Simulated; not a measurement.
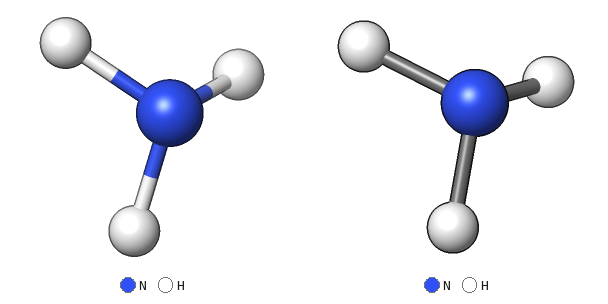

Two views of one molecule.

Question: Which formula does it have?

Answer: NH₃, 4 atoms: 1 nitrogen and 3 hydrogen.

Question: How many atoms are distinct by symmetry?

Answer: 2: 1 N, 3 H.

Question: Which point group does it belong to?

Answer: C3v.

Question: Count the bonded pairs by element.

Answer: 3 N–H. Sticks follow a distance rule.

More results for the same structure follow; atom numbers are the same in all pictures, views and colours differ. The computed structure is the end point of a PBE0-D4/def2-TZVP optimisation.

**Electronic properties**

Properties computed with RKS PBE0-D4/def2-TZVPP.

Question: What is the HOMO energy (Kohn–Sham orbital)?

Answer: −7.58 eV.

Question: Give the LUMO energy (Kohn–Sham orbital) at this level.

Answer: 1.03 eV.

**Vibrations**

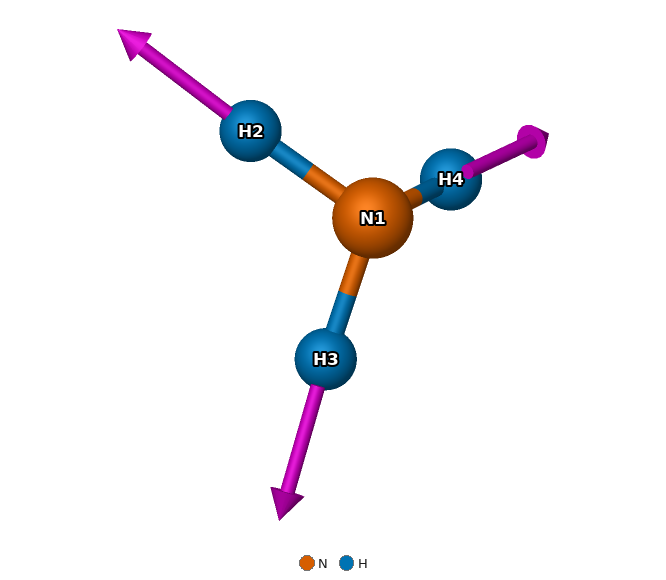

The arrows show one normal mode. Harmonic vibrations computed with RKS PBE0-D4/def2-TZVP at a stationary point of the same level.

Question: What kind of motion is it?

Answer: Mostly in-phase stretching of 3 N–H bonds.

Question: At what wavenumber does it lie?

Answer: 3502 cm⁻¹; it is mode 4 of 6 counted from the lowest.

**Charges**

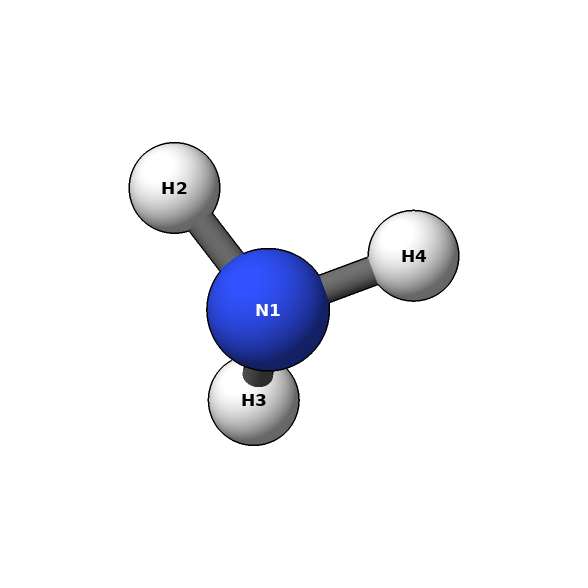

The questions are on Mulliken charges. Method: RKS PBE0-D4/def2-TZVP.

List the Mulliken charges.

| atom | value (e) |
| --- | --- |
| N1 | −0.70 |
| H2 | 0.23 |
| H3 | 0.23 |
| H4 | 0.23 |

**Thermal motion**

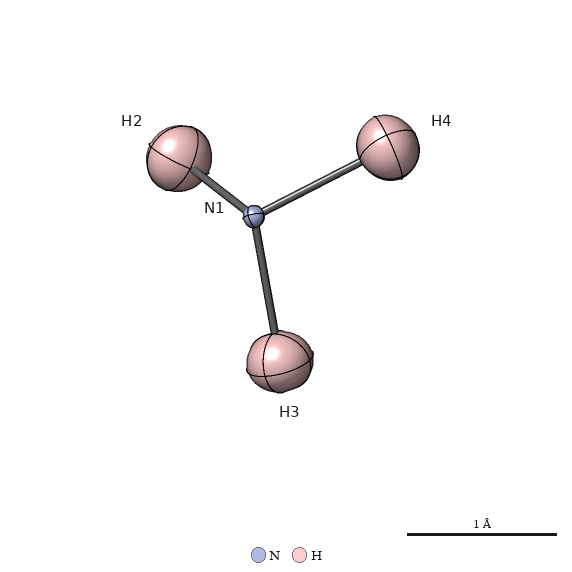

Displacement ellipsoids at the 50 % level, enlarged 2 times, from the internal vibrations of the free molecule (harmonic, no overall translation or rotation; no half-axis is drawn under 0.075 Å). Vibrations computed with RKS PBE0-D4/def2-TZVP. Temperature: 200 K.

Question: Which atom has the largest mean-square displacement?

Answer: H2, H3, H4, with U_eq = 0.0051 Å².

List U_eq and the three principal root-mean-square amplitudes for each kind of atom.

```tsv
atom	U_eq (Å²)	rms amplitudes (Å)
N1	0.00011	0.008, 0.008, 0.014
H2, H3, H4	0.0051	0.066, 0.073, 0.074
```

Mulliken values depend strongly on the basis set and can even reverse the polarity of a bond.

Wall times with 4 atoms in the input: PBE0-D4/def2-TZVPP, 0.56 s; PBE0-D4/def2-TZVP relaxation, 2.3 s; PBE0-D4/def2-TZVP vibrational analysis, 7 s. They ran on 4 threads of Intel Xeon at 2.5 GHz. Launch command: `dft run in.yaml --threads 4 --pin off --events-out ev --progress --plain --max-ram 9574MiB`. The times give a sense of scale, and aren't a controlled comparison. The hosts were shared, and the program was a development build.
